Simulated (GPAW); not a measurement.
# Eigenchannels: W chain with one B atom in line

The transmission of a W chain with one B atom in line is taken apart here into eigenchannels, independent ways through the junction (PBE in GPAW, DZP basis). They are numbered by size at each energy, so that one number can stand for different waves at different energies. At some energies further channels pass something, which are left out here. The atoms stand where they were built, without relaxation. Spin–orbit coupling is left out. Both spins are treated alike.

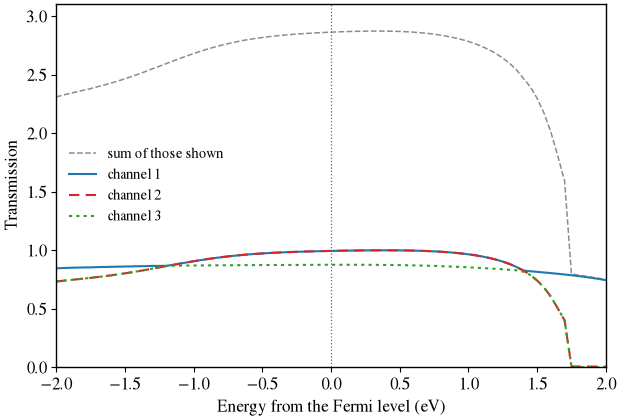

At the Fermi level channel 1, channel 2 and channel 3 pass 0.99, 0.99 and 0.88 of an electron wave for each spin. In this window channel 2 passes more than a tenth only up to 1.70 eV. The leads are straight, evenly spaced chains, which a free chain of such atoms needn't be.

Unless a measurement is named, the values are calculated.

Run time: 3.1 min on 1 thread of Arm Neoverse V1, shared host (GPAW, transmission, PBE, LCAO, BW14, 15 atoms, k-mesh 1×1×3, basis dzp, transverse mesh 1×1).
